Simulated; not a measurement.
Computed with the in-house radial solver: scalar-relativistic Kohn-Sham, PBE, spin-unpolarised, spherical densities, finite nucleus. The occupation of the 3p shell is varied from Np⁸¹⁺ ([Ne] 3s2) to Np⁸⁰⁺ ([Ne] 3s2 3p1), with spherical fractional occupations. Wanted, and plotted below: the total energy less the straight line between the end points, and the eigenvalue of 3p (the dashed line is minus the energy to take the whole electron out).

The curve is convex (below the straight line), with the largest deviation among the points computed, −20.97 eV, at 0.5. The end points differ by 11.11 keV, the energy to take the electron out. The eigenvalue, which is the slope of the energy (Janak's theorem), moves from −11.20 keV at 0 to −11.03 keV at 1; for a straight line it would stay constant, and a parabola would sag by an eighth of this change, scaled to a whole electron, 20.91 eV. Convexity is the mark of the delocalisation error, which puts fractional charges too low; for p, d and f shells the spherical spreading of the fraction adds to it.

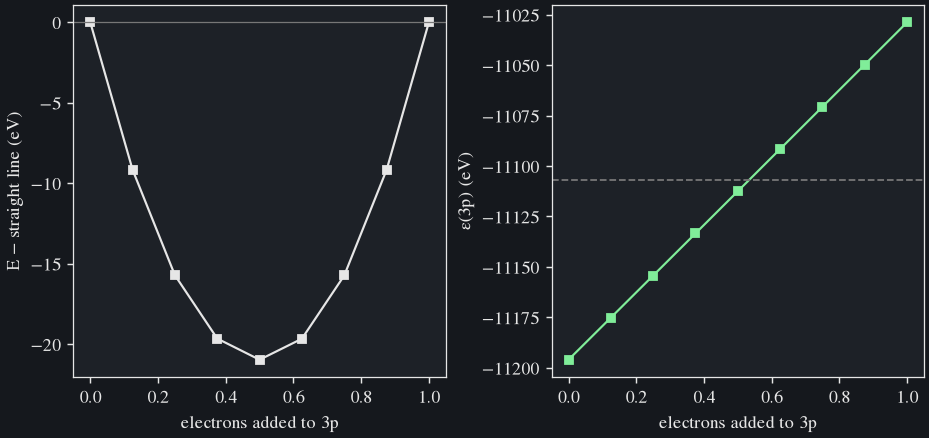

Time and hardware: 9 timed runs behind this took 0.05 to 0.06 s of wall time each (median 0.05 s), on one thread (processor not recorded).
